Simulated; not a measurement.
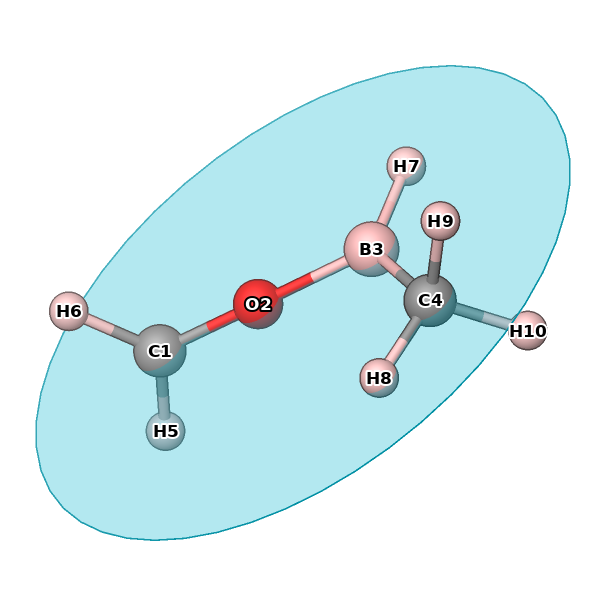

A disc through the centre of mass is drawn in. Depth is shown by fading: the farther an atom, the more it takes the colour of the background. State: charge +1, singlet. The geometry was computed by an optimisation with PBE0-D4/def2-TZVP. No frequency run is at hand to confirm it as a minimum.

Is the plane of the disc a mirror plane of the structure?

Answer. Yes. The reflection leaves C1, O2, B3, C4, H7, H8 in place and moves H5 ↔ H6; H9 ↔ H10. The point group is Cs.

Time and hardware: a run of the PBE0-D4/def2-TZVP calculation behind this took 65 s of wall time on 2 threads of Intel Xeon at 2.5 GHz. Shared host; development build.
